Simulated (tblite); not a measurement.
**C2H3FOS (SMILES O=CC(F)S): GFN1-xTB**

Aim: the energy difference between two shapes of C2H3FOS at GFN1-xTB, from 2 runs. The job is set up through a Python script.

The calculation is run with tblite 0.8.0.

### Step 1. Starting point

C2H3FOS has 8 atoms, charge 0, and is taken as a singlet. As SMILES, `O=CC(F)S`. Geometry: optimised at GFN1-xTB. This is one conformer, not always the lowest.

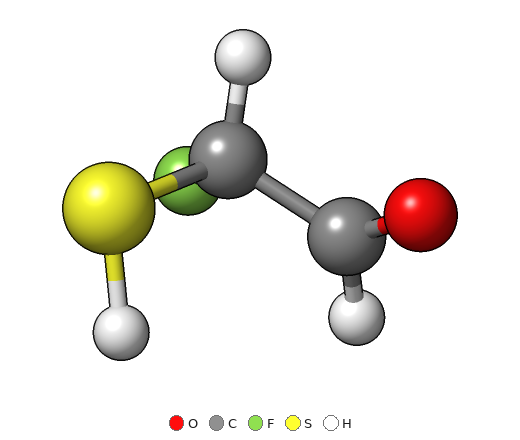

The structure, seen from a chosen angle (oxygen red, carbon grey, fluorine green, sulfur yellow, hydrogen white).

### Step 2. Vibrational wavenumbers at GFN1-xTB

Contents of start.xyz:

```xyz
8

O      0.282263     1.954630    -0.203448
C     -0.066019     0.960584     0.365065
C      0.517928    -0.401988     0.092162
F      0.239431    -1.208986     1.161842
S     -0.218221    -1.059055    -1.408477
H     -0.878089     0.942786     1.120373
H      1.602495    -0.383571    -0.045565
H     -1.479777    -0.804401    -1.081941
```

Contents of script.py:

```python
"""GFN1-xTB harmonic vibrations"""
import json
import numpy as np
from tblite.interface import Calculator
from tblite.interface import symbols_to_numbers
from ase.data import atomic_masses

symbols = list(map(str, np.loadtxt("start.xyz", skiprows=2, usecols=0, dtype=str, ndmin=1)))
numbers = np.array(symbols_to_numbers(symbols))
positions = np.loadtxt("start.xyz", skiprows=2, usecols=(1, 2, 3), ndmin=2) / 0.52917721

calculator = Calculator("GFN1-xTB", numbers, positions, charge=0, uhf=0)
calculator.set("verbosity", 0)
calculator.set("accuracy", 0.01)
wfn = calculator.singlepoint()
h = 0.005  # bohr
n = positions.size
H, D = np.zeros((n, n)), np.zeros((n, 3))
for a in range(n):
    g, d = [], []
    for sign in (1, -1):
        x = positions.ravel().copy()
        x[a] += sign * h
        calculator.update(x.reshape(-1, 3))
        y = calculator.singlepoint()
        g.append(y.get('gradient').ravel())
        d.append(y.get('dipole'))
    H[a], D[a] = (g[0] - g[1]) / (2 * h), (d[0] - d[1]) / (2 * h)
mass = np.repeat(atomic_masses[numbers], 3)
H = (H + H.T) / 2 / np.sqrt(np.outer(mass, mass))
# project out translations and rotations
com = positions - atomic_masses[numbers] @ positions / atomic_masses[numbers].sum()
T = [np.tile(v, len(numbers)) for v in np.eye(3)] + [np.cross(com, v).ravel() for v in np.eye(3)]
U, sv, _ = np.linalg.svd((np.array(T) * np.sqrt(mass)).T)
Q = U[:, (sv > 1e-3 * sv.max()).sum():]
w, V = np.linalg.eigh(Q.T @ H @ Q)
freq = np.sign(w) * np.sqrt(np.abs(w)) * 5140.487
inten = (((Q @ V).T / np.sqrt(mass)) @ D) ** 2
inten = inten.sum(axis=1) * 974.88
print(f"E = {wfn.get('energy'):.8f} Eh, max gradient {np.abs(wfn.get('gradient')).max():.2e} Eh/bohr")
print("mode   frequency/cm^-1   IR/(km/mol)")
for i, (v, s) in enumerate(zip(freq, inten), 1):
    print(f"{i:4d} {v:14.2f} {s:14.3f}")
zpe = freq[freq > 0].sum() / 2 / 219474.63
print(f"imaginary modes: {(freq < -10).sum()}, zero-point energy {zpe:.6f} Eh = {zpe * 627.5095:.4f} kcal/mol")
out = {k: np.asarray(wfn.get(k)).tolist() for k in ("energy", "gradient", "charges", "dipole", "orbital-energies", "orbital-occupations")}
out.update(symbols=symbols, positions=(positions * 0.529177210903).tolist(), frequencies=freq.tolist(), intensities=inten.tolist(), zpe=zpe)
json.dump(out, open("results.json", "w"))
```

Command:

```console
$ python script.py
```

The log of the run:

```text
E = -19.35101006 Eh, max gradient 1.21e-05 Eh/bohr
mode   frequency/cm^-1   IR/(km/mol)
   1          83.18         35.216
   2         169.82          2.138
   3         188.13         39.690
   4         330.73         28.854
   5         335.62         29.262
   6         535.60         12.763
   7         731.37         17.341
   8         854.10         14.609
   9         957.62         14.225
  10        1052.73         45.874
  11        1054.99        102.373
  12        1148.24          6.042
  13        1237.95         17.052
  14        1375.47         27.849
  15        1824.44        322.721
  16        2635.31        146.535
  17        2848.25         61.691
  18        3019.13          5.047
imaginary modes: 0, zero-point energy 0.046435 Eh = 29.1385 kcal/mol
```

Run time: 1.7 s. Hardware: 1 thread of Intel Xeon at 2.50GHz (Skylake/Cascade Lake), shared host.

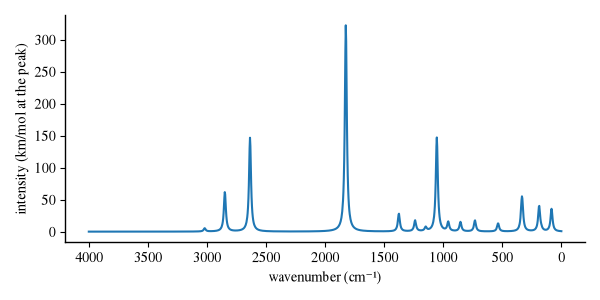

Harmonic infrared spectrum, unscaled, lines broadened by 10 cm⁻¹.

### Step 3. The distorted shape: energy and gradient at GFN1-xTB

Contents of run.py:

```python
import json
import numpy as np
from tblite.interface import Calculator

symbols = ["O", "C", "C", "F", "S", "H", "H", "H"]
numbers = np.array([8, 6, 6, 9, 16, 1, 1, 1])
positions = np.array([  # bohr
    [1.927885, 3.637173, -0.573063],
    [1.076620, 1.713640, 0.240558],
    [2.197908, -0.869843, -0.213770],
    [1.713515, -2.448255, 1.765189],
    [0.687205, -2.043174, -3.097359],
    [-0.696982, 1.623859, 1.342174],
    [4.233143, -0.845069, -0.570512],
    [-2.860837, -1.660710, -1.836077],
])

xtb = Calculator("GFN1-xTB", numbers, positions, charge=0, uhf=0)
xtb.set("verbosity", 0)
xtb.set("accuracy", 0.1)
xtb.add("spin-polarization", 1.0)
res = xtb.singlepoint()

print(f"E(total): {res.get('energy'):.8f} Eh")
eps = np.atleast_2d(res.get("orbital-energies")) * 27.211386
occ = np.atleast_2d(res.get("orbital-occupations"))
filled = occ.sum(axis=0) if eps.shape[0] == 1 else occ[0]
homo = np.nonzero(filled > 0.5)[0].max()
print(f"HOMO {eps[0, homo]:.4f} eV")
if homo + 1 < eps.shape[1]:
    print(f"LUMO {eps[0, homo + 1]:.4f} eV, gap {eps[0, homo + 1] - eps[0, homo]:.4f} eV")
mu = res.get("dipole") * 2.541746
print(f"Dipole moment: {np.linalg.norm(mu):.4f} D, components " + " ".join(f"{c:.4f}" for c in mu))
q = res.get("charges")
g = res.get("gradient")
print("atom     charge      dE/dx        dE/dy        dE/dz   (Eh/bohr)")
for i, s in enumerate(symbols):
    print(f"{s:<2}{i + 1:<3} {q[i]:9.4f} {g[i, 0]:12.7f} {g[i, 1]:12.7f} {g[i, 2]:12.7f}")
print(f"gradient norm {np.linalg.norm(g):.6f} Eh/bohr")
out = {k: np.asarray(res.get(k)).tolist() for k in ("energy", "gradient", "charges", "dipole", "orbital-energies", "orbital-occupations")}
out.update(symbols=symbols, positions=(positions * 0.529177210903).tolist())
json.dump(out, open("results.json", "w"))
```

Command:

```console
$ python run.py
```

The log of the run:

```text
E(total): -19.26574571 Eh
HOMO -12.0975 eV
LUMO -9.2497 eV, gap 2.8478 eV
Dipole moment: 1.9914 D, components -1.0218 -1.7011 0.1675
atom     charge      dE/dx        dE/dy        dE/dz   (Eh/bohr)
O 1     -0.4531   -0.0034238   -0.0017546    0.0033612
C 2      0.3835    0.0029559    0.0063240   -0.0043340
C 3      0.2421    0.0048873    0.0047935    0.0141068
F 4     -0.2734   -0.0000870   -0.0037578    0.0017894
S 5     -0.0854    0.0676136   -0.0128295   -0.0388984
H 6      0.0314    0.0021978    0.0006300   -0.0012466
H 7      0.0733   -0.0003716   -0.0003633   -0.0010155
H 8      0.0815   -0.0737721    0.0069576    0.0262371
gradient norm 0.113107 Eh/bohr
```

Run time: 0.61 s. Hardware: 1 thread of Intel Xeon at 2.50GHz (Skylake/Cascade Lake), shared host.

### Step 4. Results

Level: GFN1-xTB.

| quantity | value |
| --- | --- |
| first shape: total energy | -19.35101 Eh |
| first shape: dipole moment | 2.07 D |
| first shape: HOMO energy | -12.05 eV |
| first shape: LUMO energy | -8.66 eV |
| first shape: HOMO–LUMO gap | 3.39 eV |
| first shape: largest force on an atom | 0.001 eV/Å |
| first shape: lowest harmonic wavenumber | 83 cm⁻¹ |
| first shape: highest harmonic wavenumber | 3019 cm⁻¹ |
| first shape: zero-point energy | 121.9 kJ/mol |
| distorted shape: total energy | -19.26575 Eh |
| distorted shape: dipole moment | 1.99 D |
| distorted shape: HOMO energy | -12.10 eV |
| distorted shape: LUMO energy | -9.25 eV |
| distorted shape: HOMO–LUMO gap | 2.85 eV |
| distorted shape: largest force on an atom | 4.065 eV/Å |
| energy change with the atoms displaced | 2.320 eV |

**Reading.** With the atoms displaced the energy rises by 2.32 eV (224 kJ/mol). All 18 modes are real, so the shape is a minimum at this level. Mulliken charges (first shape) run from -0.46 on O1 to +0.38 on C2.
